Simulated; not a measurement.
# Glassy CaAl2SiO6 (160 atoms) under strain, part 2 of 2

Aim: relax glassy CaAl2SiO6 (160 atoms), then change its volume to read the bulk modulus from the stress.

Kohn-Sham DFT, PBE, PAW (set soft_2), plane waves.

The cell: 32 Al, 16 Ca, 96 O and 16 Si. The quench rate of 20 K/ps is orders of magnitude faster than experiment. The network of bonds at the start is that of the classical potential that made the cell. Sampling is at Γ alone.

So far. Step 2 (Single point at the start): The r.m.s. force at the start is 1.2 eV/Å. Step 3 (Cell and atoms relaxed): The relaxation converged after 21 steps, with a largest force component of 0.037 eV/Å.

### Step 4. Single point at the relaxed geometry

One more single point at the end of the walk gives the fuller output and checks the residual forces.

File input.yaml:

```yaml
crystal:
  lattice:
    - [12.93957, 0.08616, 0.18419]
    - [0.08616, 12.7006, -0.05412]
    - [0.18419, -0.05412, 12.25361]
  atoms:
    - { symbol: Al, position: [0.78657, 0.82695, 0.81138] }
    - { symbol: Al, position: [0.31921, 0.63729, 0.78316] }
    - { symbol: Al, position: [0.89644, 0.13306, 0.24139] }
    - { symbol: Al, position: [0.41796, 0.23951, 0.25158] }
    - { symbol: Al, position: [0.85437, 0.13518, 0.7589] }
    - { symbol: Al, position: [0.16249, 0.79489, 0.67829] }
    [... 148 atom lines left out ...]
    - { symbol: Si, position: [0.3305, 0.97816, 0.9729] }
    - { symbol: Si, position: [0.04336, 0.38504, 0.93576] }
    - { symbol: Si, position: [0.94717, 0.02631, 0.55063] }
    - { symbol: Si, position: [0.29463, 0.01659, 0.28153] }
    - { symbol: Si, position: [0.67278, 0.43425, 0.61477] }
    - { symbol: Si, position: [0.96024, 0.81006, 0.97237] }
kpoints:
  mp_grid: { grid: [1, 1, 1] }
hamiltonian:
  xc: pbe
scf:
  occupations: { method: gaussian, width: 0.025 }
output:
  forces: true
  stress: true
  populations: true
  dos:
    method: { smearing: { sigma: 0.1 } }
    de: 0.1
    projected: { site_lists: { Al: [Al], Ca: [Ca], O: [O], Si: [Si] } }
  eigenvalues: true
  write_density: true
  write_potential: true
  volumetric_format: npy
```

On the command line:

```sh
$ dft run input.yaml --threads 4 --pin off --max-ram 8192MiB --backend cpu --events-out ev --progress --plain --runs-dir out
```

Numbers of over 12 decimals in the logs are rounded to 6 here.

The program printed:

```text
[...]
Crystal: 160 atoms, lattice volume = 2013.201 Å³
Basis set: ecut = 420 eV, 39325 PW (Γ), exchange–correlation on 180×180×180 points (8 copies of the dense FFT grid, shifted against one another)
Bands: 608, of which v1, the nominal top of the filled ones, is band 448 counted from 1 (447 counted from 0)
Symmetry: 1 space group operations
[...]
k-points: 1
[...]
SCF iter   1: F=—  HF=-111141.950065 eV  |F-HF|=—  |Δ(HF+E_count)|=         —  Δρ=1.98e-3  dr2=1.09e-1  ethr=1.77e-3  ⟨swp⟩=6.0  Hψ=2637  notcnv=0  defer=149
[...]
SCF iter   9: F=-111141.962408 eV  HF=-111141.962408 eV  |F-HF|=1.80e-8  |Δ(HF+E_count)|=   2.08e-7  Δρ=1.81e-6  dr2=6.25e-8  ethr=1.12e-11  ⟨swp⟩=20.0  Hψ=6006  notcnv=0
SCF 1 converged in 9 iterations: F = -111141.962408 eV  dr2 = 6.25e-8
[...]
SCF converged after 9 iterations
Free energy (F): -111141.962408 eV
[...]
Internal energy: -111141.962408 eV  (E = F + TS)
E sigma→0 (E₀):  -111141.962408 eV
Fermi energy:    6.924607 eV
[...]
--- Forces (eV/Å), atoms counted from 1 ---
  atom   1  Al     0.00329716     0.00853718    -0.01069135
  atom   2  Al    -0.01134422     0.00004881     0.00101414
  atom   3  Al    -0.00255781    -0.00952813     0.00657123
  atom   4  Al    -0.01115177     0.00241754    -0.01018056
  atom   5  Al    -0.00086715    -0.00076096     0.00790106
  atom   6  Al     0.00499331    -0.00182538     0.00093607
  atom   7  Al     0.00218267    -0.00786030    -0.01539701
  atom   8  Al     0.00402475     0.01040700     0.00099929
  atom   9  Al    -0.00657144     0.00137279     0.00019557
  atom  10  Al     0.00222741     0.01097597    -0.01347909
  atom  11  Al     0.00885834     0.01509348     0.01039105
  atom  12  Al    -0.00476757    -0.00229435     0.00681872
  atom  13  Al     0.00194974    -0.00634888    -0.00317017
  atom  14  Al     0.00626651     0.00644588    -0.00986608
[...]
atom 159  Si     0.00293007     0.00898831     0.00293916
  atom 160  Si    -0.00488774     0.03063456     0.03919459
  max |Σ_I F_I| component: 5.88e-5 eV/Å
--- Stress (GPa, compression-positive) ---
        0.034247      -0.000549       0.026029
       -0.000549       0.000848       0.000163
        0.026032       0.000168      -0.004615
  P = ⅓ Tr σ = 0.0102 GPa (0.102 kbar)
--- Band table (eV) ---
[...]
--- Löwdin populations: 160 sites ---
  site symbol       q [e]
     0     Al      1.7165
     1     Al      1.7181
     2     Al      1.7723
[...]
159     Si      2.3170
  spilling = 0.011813 (of n_electrons = 896.000000)
```

The job ended after 71 s (4 threads of Arm Neoverse V1, shared host; peak memory 3.3 GiB; 4.6 min of CPU time).

Numbers from this run:

| Property | Result |
| --- | --- |
| free energy | -111141.9624 eV |
| free energy per atom | -694.6373 eV/atom |
| SCF cycles | 9 |
| pressure | 0.01016 GPa |
| r.m.s. force component | 0.00964 eV/Å |
| longest force | 0.04999 eV/Å |
| Fermi energy | 6.925 eV |
| gap (highest filled to lowest empty level) | 3.475 eV |
| spilling of the projection | 0.01181 |

### Step 5. Volume -3 %

The relaxed cell is scaled evenly and the atoms are relaxed again; the stress at the end gives one point of P(V).

input.yaml, the sections that differ from step 4:

```yaml
crystal:
  lattice:
    - [12.80886, 0.08529, 0.18233]
    - [0.08529, 12.5723, -0.05357]
    - [0.18233, -0.05357, 12.12983]
  atoms:
    [... the 160 atom lines of step 4 ...]
output:
  forces: true
  eigenvalues: true
  stress: true
relax:
  f_tol: 0.05
  max_steps: 70
# kpoints, hamiltonian, scf: as in step 4
```

The program printed:

```text
Warning: output.stress: scf.convergence.dr2_threshold = 1e-7 eV (the SCF's general default) is looser than the 1.08e-8 eV advised for a printed stress (1e-10 eV for each atom of the cell: 160, of which 108 are counted). What an SCF threshold leaves in a stress goes as its square root, and in the free energy as the threshold itself, and one threshold admits the most on a small cell: [...]
[...]
Crystal: 160 atoms, lattice volume = 1952.805 Å³
Basis set: ecut = 420 eV, 38165 PW (Γ), exchange–correlation on 180×180×180 points (8 copies of the dense FFT grid, shifted against one another)
Bands: 608, of which v1, the nominal top of the filled ones, is band 448 counted from 1 (447 counted from 0)
Symmetry: 1 space group operations
[...]
k-points: 1
[...]
SCF iter   1: F=—  HF=-111141.038999 eV  |F-HF|=—  |Δ(HF+E_count)|=         —  Δρ=2.06e-3  dr2=1.11e-1  ethr=1.77e-3  ⟨swp⟩=6.0  Hψ=2692  notcnv=0  defer=148
[...]
SCF iter   5: F=—  HF=-111141.043470 eV  |F-HF|=—  |Δ(HF+E_count)|=   7.15e-5  Δρ=8.84e-5  dr2=1.33e-4  ethr=5.64e-8  ⟨swp⟩=2.0  Hψ=749  notcnv=0  defer=154
SCF iter   6: F=-111141.043479 eV  HF=-111141.043483 eV  |F-HF|=4.27e-6  |Δ(HF+E_count)|=   1.34e-5  Δρ=3.58e-5  dr2=2.26e-5  ethr=6.98e-9  ⟨swp⟩=15.0  Hψ=4223  notcnv=0
SCF 1 converged in 6 iterations: F = -111141.043479 eV  dr2 = 2.26e-5
[...]
relax step   1: F+E_penalty+E_count = -111141.04347903 eV  Δ(F+E_penalty+E_count) = +0.000e0 eV  max|allowed force component| = 5.195e-1 eV/Å  Δτ_max = 0.0000 Å  (6 SCF iters, dr2 threshold 6.25e-5 eV, accepted)
[...]
relax step   2: F+E_penalty+E_count = -111141.26735857 eV  Δ(F+E_penalty+E_count) = -2.239e-1 eV  max|allowed force component| = 2.573e-1 eV/Å  Δτ_max = 0.0320 Å  (6 SCF iters, dr2 threshold 1.69e-5 eV, accepted)
[...]
relax step   3: F+E_penalty+E_count = -111141.38881648 eV  Δ(F+E_penalty+E_count) = -1.215e-1 eV  max|allowed force component| = 1.749e-1 eV/Å  Δτ_max = 0.0559 Å  (7 SCF iters, dr2 threshold 4.14e-6 eV, accepted)
relax step   4: F+E_penalty+E_count = -111141.14383563 eV  Δ(F+E_penalty+E_count) = +2.450e-1 eV  max|allowed force component| = 5.311e-1 eV/Å  Δτ_max = 0.2000 Å  (8 SCF iters, dr2 threshold 7.50e-6 eV, rejected (line search))
relax step   5: F+E_penalty+E_count = -111141.43595053 eV  Δ(F+E_penalty+E_count) = -4.713e-2 eV  max|allowed force component| = 1.196e-1 eV/Å  Δτ_max = 0.0641 Å  (10 SCF iters, accepted)
relax step   6: F+E_penalty+E_count = -111141.43363217 eV  Δ(F+E_penalty+E_count) = +2.318e-3 eV  max|allowed force component| = 1.449e-1 eV/Å  Δτ_max = 0.1000 Å  (7 SCF iters, dr2 threshold 6.60e-6 eV, rejected (line search))
relax step   7: F+E_penalty+E_count = -111141.44380974 eV  Δ(F+E_penalty+E_count) = -7.859e-3 eV  max|allowed force component| = 1.418e-1 eV/Å  Δτ_max = 0.0494 Å  (9 SCF iters, accepted)
relax step   8: F+E_penalty+E_count = -111141.44875102 eV  Δ(F+E_penalty+E_count) = -4.941e-3 eV  max|allowed force component| = 2.480e-2 eV/Å  Δτ_max = 0.0500 Å  (6 SCF iters, dr2 threshold 9.40e-6 eV, accepted)
[...]
relax step   9: F+E_penalty+E_count = -111141.44875385 eV  Δ(F+E_penalty+E_count) = -2.829e-6 eV  max|allowed force component| = 2.478e-2 eV/Å  Δτ_max = 0.0000 Å  (4 SCF iters, accepted)
SCF converged after 4 iterations
Free energy (F): -111141.448754 eV
[...]
Internal energy: -111141.448754 eV  (E = F + TS)
E sigma→0 (E₀):  -111141.448754 eV
Fermi energy:    7.305332 eV
[...]
Σ components = -111141.448754   (vs F -111141.448754, Δ=0.00e0)
--- Forces (eV/Å), atoms counted from 1 ---
  atom   1  Al     0.00360991    -0.00047020     0.00350371
  atom   2  Al     0.00031777     0.00454194     0.01203824
  atom   3  Al    -0.00919004    -0.01456979    -0.00129384
  atom   4  Al     0.01258911    -0.00165647    -0.00209206
[...]
atom 160  Si    -0.00538775     0.00818697     0.02211924
  max |Σ_I F_I| component: 3.26e-4 eV/Å
--- Stress (GPa, compression-positive) ---
        2.712311      -0.013745      -0.099491
       -0.013745       2.825909       0.188827
       -0.099487       0.188831       2.865203
  P = ⅓ Tr σ = 2.8011 GPa (28.011 kbar)
--- Band table (eV) ---
[...]
--- Relaxed structure (9 steps of the walk, 7 accepted, 0 SCFs on fresh bases) ---
  F+E_penalty+E_count = -111141.44875385 eV   max|allowed force component| = 2.478e-2 eV/Å
  atoms:
    - { symbol: Al, position: [0.789440, 0.828975, 0.809813] }
    - { symbol: Al, position: [0.321135, 0.637244, 0.782957] }
    - { symbol: Al, position: [0.894524, 0.135365, 0.242978] }
    - { symbol: Al, position: [0.417871, 0.240189, 0.250231] }
[...]
- { symbol: Si, position: [0.960474, 0.809059, 0.974840] }
```

Wall time 7.1 min (4 threads); peak memory 3.2 GiB.

The program notes that the SCF threshold is loose for the stress.

The relaxation converged after 9 steps, 0.405 eV below its start, with a largest force component of 0.025 eV/Å.

Volume -3 %: the energy stands 0.514 eV above that of the reference, at a pressure of 2.80 GPa.

### Step 6. Volume +3 %

The relaxed cell is scaled to another volume.

Input and log are left out; they have the form of those shown for this kind of step.

Elapsed: 7.7 min, on 4 threads of Arm Neoverse V1, shared host; peak memory 3.3 GiB; 30 min of CPU time.

The relaxation converged after 9 steps, 0.363 eV below its start, with a largest force component of 0.017 eV/Å.

Volume +3 %: the energy stands 0.451 eV above that of the reference, at a pressure of -2.41 GPa.

### Step 7. Volume -6 %

The relaxed cell is scaled to another volume.

Input and log are left out; they have the form of those shown for this kind of step.

Elapsed: 9.8 min, on 4 threads of Arm Neoverse V1, shared host; peak memory 3.1 GiB.

The relaxation was stopped at its limit after 12 steps, 1.80 eV below its start, with a largest force component of 0.27 eV/Å.

Volume -6 %: the energy stands 2.08 eV above that of the reference.

### Step 8. Volume +6 %

The relaxed cell is scaled to another volume.

Input and log are left out; they have the form of those shown for this kind of step.

Elapsed: 6.9 min, on 4 threads of Arm Neoverse V1, shared host; peak memory 3.4 GiB.

The relaxation was stopped at its limit after 7 steps, 1.38 eV below its start, with a largest force component of 0.090 eV/Å.

Volume +6 %: the energy stands 1.77 eV above that of the reference.

### Step 9. Volume -10 %

The relaxed cell is scaled to another volume.

Input and log are left out; they have the form of those shown for this kind of step.

The job ended after 5.4 min (4 threads of Arm Neoverse V1, shared host; peak memory 3 GiB).

The relaxation was stopped at its limit after 7 steps, 5.35 eV below its start, with a largest force component of 0.30 eV/Å.

Volume -10 %: the energy stands 6.21 eV above that of the reference.

### Step 10. Pressure against volume

Atoms are relaxed at each volume, in the scaled cell.

```tsv
volume change (%)	volume (Å³/atom)	energy change (meV/atom)	pressure (GPa)	largest move on relaxing (Å)	bonds	gap (eV)
-3	12.205	3.21	2.80	0.18	306	3.58
+0	12.583	0.00	0.01	-	302	3.48
+3	12.960	2.82	-2.41	0.16	299	3.38
```

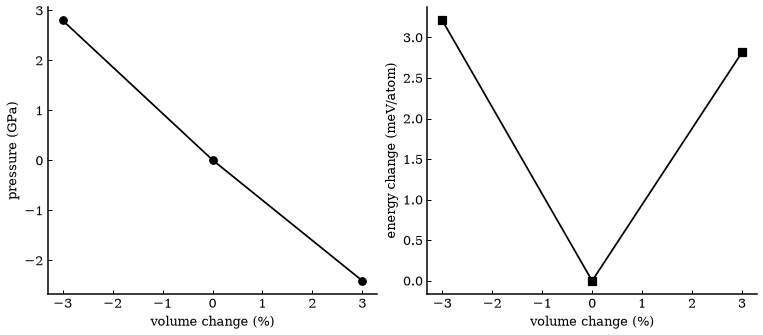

Pressure and energy against volume.

### Step 11. Outcome

The bulk modulus, from the slope of pressure against ln V over the three points nearest the relaxed volume, is 86.8 GPa. The count of bonds runs from 299 to 306 over the series, so at some points contacts cross the cutoffs. The gap goes from 3.58 eV at the smallest volume to 3.38 eV at the largest, -3.3 eV per unit of ln V by a straight line, on the run's k-points.

Caveats: Strains are finite and relaxations stop at the force tolerance of the input, which can leave moduli too stiff; they are those of a static cell at zero temperature. Volumes are changed with the cell's shape held, so in an anisotropic solid the modulus lies over the one under free hydrostatic load. The program notes that the SCF threshold of the relaxations is loose for the stress.

The DFT runs together took 54 min of wall time.

[Logs are printed without paths, hosts, clocks, repeated set-up lines and the standing remarks that a program may print on its own settings, such as how far it seeks lower states.]

[Hosts, paths, dates, database ids (printed as entryN), source tags and the programs' standing remarks are cut or masked in the printed files.]
